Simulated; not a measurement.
# BHO (singlet): trial inputs and their diagnosis at scale of all distances = 1.131

2 inputs are run for BHO (singlet) as typed; the log has to tell whether the result can be used and what must change.

Computed with an electronic-structure code, Gaussian basis. Level: the settings change from run to run.

20 further runs of the same task are left out: 2 for a mislabelled method, 4 for a known fault of the program, 10 that didn't finish, 4 set aside as unsound or not needed.

### Step 1. The system

The geometry derives from a PBE0/def2-TZVP stationary point (not a proven minimum). All distances are scaled together.

3 atoms, charge 0, spin multiplicity 1.

Atoms are counted from 1 here; the program's logs count them from 0.

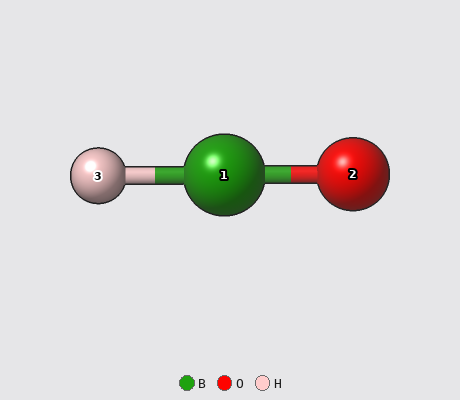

The geometry (boron green, oxygen red, hydrogen pink); atoms are numbered from 1 in the order of the file.

### Step 2. Try 1

in.yaml

```yaml
crystal:
  periodic: [false, false, false]
  atoms:
    - {symbol: B, position_ang: [0.000000, 0.000000, 0.009521]}
    - {symbol: O, position_ang: [0.000000, 0.000000, -1.345373]}
    - {symbol: H, position_ang: [0.000000, 0.000000, 1.335852]}
basis:
  gaussian: {orbitals: STO-3G}
correlation: {method: fic_mrcisd_q, electrons: all, active_space: {window: {electrons: 2, orbitals: 2}}}
magnetization: {spin_polarized: true, initial_magnetization: 0}
```

Command:

```sh
$ dft run in.yaml --threads 1 --pin off --events-out ev --progress --plain --max-ram 2393MiB
```

Output:

```text
Error: invalid value for `correlation.active_space`: it starts from restricted Hartree–Fock orbitals; set hamiltonian.xc: hf without magnetization.spin_polarized
```

It took 0.03 s on 1 thread of Arm Neoverse V1, shared host.

Diagnosis: The run was refused. An active space is asked on unrestricted orbitals. To mend it, drop spin_polarized: true.

### Step 3. Try 2

in.yaml

```yaml
crystal:
  periodic: [false, false, false]
  atoms:
    - {symbol: B, position_ang: [0.000000, 0.000000, 0.009521]}
    - {symbol: O, position_ang: [0.000000, 0.000000, -1.345373]}
    - {symbol: H, position_ang: [0.000000, 0.000000, 1.335852]}
basis:
  gaussian: {orbitals: 6-31G, fitting: {mean_field: def2-universal-jkfit}}
correlation: {method: fic_mrcisd_q, electrons: outside_noble_gas, active_space: {window: {electrons: 2, orbitals: 2}}}
magnetization: {spin_polarized: true, initial_magnetization: 0}
```

Launched as before.

Output:

```text
Error: invalid value for `correlation.active_space`: it starts from restricted Hartree–Fock orbitals; set hamiltonian.xc: hf without magnetization.spin_polarized
```

It took 0.03 s on 1 thread of Arm Neoverse V1, shared host.

What is wrong: The run was refused. An active space is asked on unrestricted orbitals. Fix: drop spin_polarized: true.

### Step 4. Summary

| try | level | ended | cause | time |
| --- | --- | --- | --- | --- |
| 1 | MRCISD+Q(2,2)/STO-3G | refused | an active space is asked on unrestricted orbitals | 0.03 s |
| 2 | MRCISD+Q(2,2)/6-31G | refused | an active space is asked on unrestricted orbitals | 0.03 s |

2 refused.
